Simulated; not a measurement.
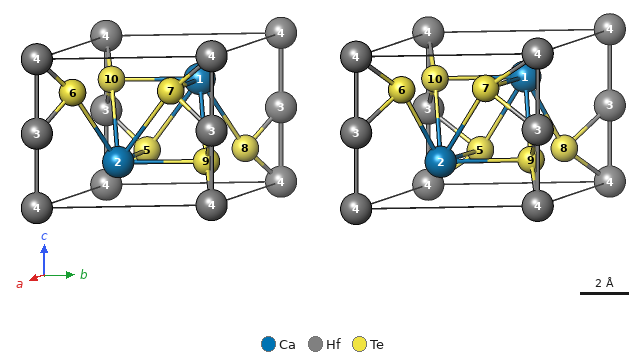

Two geometries of a crystal of CaHfTe$_{3}$ (built on the hexagonal perovskite (2H) type) (coarse preliminary run), drawn at one scale. One is the start of a relaxation, the other its converged end. Style: ball-and-stick. Shown: the cell of the calculation, slightly off an axis.

These are results of DFT PBE, scalar-relativistic, plane waves, PAW, not measurements. (plane-wave cutoff 420 eV; k-point mesh 3 × 3 × 4; occupations gaussian; smearing width 0.1 eV; no spin polarisation; cell and atoms relaxed; force threshold 0.04 eV/Å; at most 70 steps)

### Which geometry has the lower energy?

The right one is the relaxed one. Case: hexagonal perovskite (2H) type (P6_3/mmc, No. 194). After 4 accepted moves (5 points after the start) the energy has fallen by 14.115 eV per cell of the calculation. Largest force component: 11 eV/Å at the start, 0.032 eV/Å at the end. Pressure: 31.05 GPa at the start and 0.08 GPa at the end. The SCF was repeated once at an unchanged geometry on a basis and grid sized afresh for the cell, which shifted the energy by 4.6 meV per cell of the calculation at most. The largest moves relative to the cell, 0.44 Å, are those of Te5, Te6, Te7, Te8, Te9 and Te10. Te6 goes along [−1 1 0]. Hf and Ca stay in place. Cell: a = b 7.382 → 7.669 Å (+3.9 %), c 6.307 → 6.452 Å (+2.3 %). Volume +10.4 %. Among the contacts that change: Te5–Te8 3.234 → 4.124 Å, Te5–Te8 (another image) 4.149 → 3.544 Å, Hf3–Te10 2.444 → 2.876 Å, Ca1–Te5 3.960 → 3.820 Å. Bond angles that change, for instance: Hf3–Te8–Hf4 80.4° → 68.2°, Ca2–Te8–Hf3 93.1° → 87.9°, Te6–Ca1–Te6 171.8° → 175.0°. The space group stays P6_3/mmc (No. 194). Cost: 3.5 min on 1 thread of Arm Neoverse N1, on a shared host, peak memory 0.72 GiB.
